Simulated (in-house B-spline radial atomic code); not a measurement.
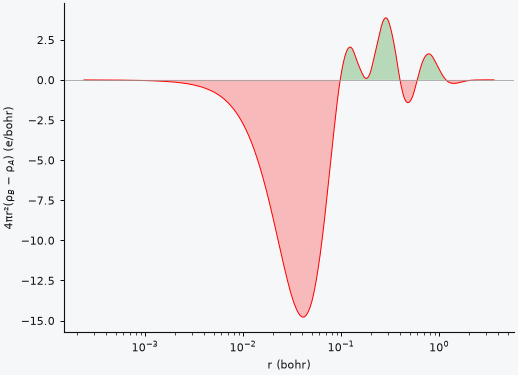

Po¹¹⁺ (Z = 84, 73 electrons) was computed in two configurations: [He] 2s2 2p5 3s2 3p6 3d10 4s2 4p6 4d10 4f14 5s2 5p6 5d6 (2p1/2: 1, 2p3/2: 4, 5d3/2: 2.4, 5d5/2: 3.6); [Kr] 4d10 4f14 5s2 5p5 5d6 (5p1/2: 1, 5p3/2: 4, 5d3/2: 2.4, 5d5/2: 3.6). Theory: Dirac-Hartree-Fock, average of configuration, Fermi nucleus, basis-set limit (computed with an in-house B-spline radial code).

The plot shows the radial density of run B less that of run A; on the logarithmic r axis, areas aren't charges.

### Assign A and B and describe the change of the density.

A is [Kr] 4d10 4f14 5s2 5p5 5d6 (5p1/2: 1, 5p3/2: 4, 5d3/2: 2.4, 5d5/2: 3.6); B is [He] 2s2 2p5 3s2 3p6 3d10 4s2 4p6 4d10 4f14 5s2 5p6 5d6 (2p1/2: 1, 2p3/2: 4, 5d3/2: 2.4, 5d5/2: 3.6). B holds 1.1 electrons more than A where the difference is positive (most at r = 0.29 bohr) and 1.1 electrons fewer where it is negative (most at r = 0.041 bohr), with no net change. The energy of B less that of A is 16.19 keV.

Time and hardware: two timed runs behind this needed 1.1 s of wall time each, on one thread (processor not recorded).
